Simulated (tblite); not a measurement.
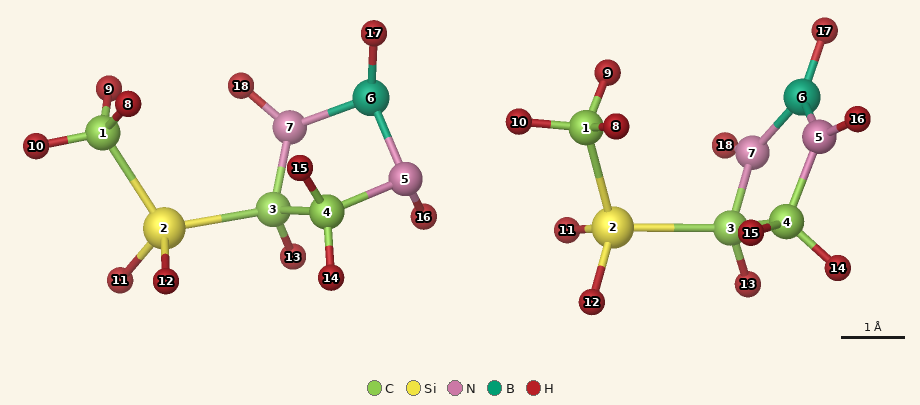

Two geometries of C₃H₁₁BN₂Si, drawn at one scale. One is the start of a relaxation, the other its converged end. Style: ball-and-stick. Shown face on.

Level of theory: GFN2-xTB geometry optimisation, gas phase (tblite). 

Question: Which of the two is the end point?

Answer: The right one is the relaxed one. The atom that moves furthest after the best rigid fit is H16 (2.55 Å). Largest moves by element: H 2.55 Å, N 1.08 Å, C 0.54 Å, B 0.50 Å, Si 0.25 Å. Among the contacts that change: B6–N7 1.536 → 1.399 Å, N5–B6 1.533 → 1.404 Å, Si2–C3 1.830 → 1.918 Å, N5–H16 1.058 → 1.004 Å. Among the angles between lasting bonds that change: B6–N5–H16 105.5° → 129.9°, B6–N7–H18 113.4° → 130.4°, C4–N5–B6 98.0° → 112.0°. Groups turn about C3–C4 by about 60°, Si2–C3 by about 35°. The energy falls by 208.7 kJ/mol in 191 geometry steps.

Time and hardware: the GFN2-xTB geometry optimisation behind this (18 atoms in its input) took 2.2 s on one thread of Arm Neoverse N1, with a peak memory of 0.18 GiB. The host was shared with other jobs, which can slow a run.
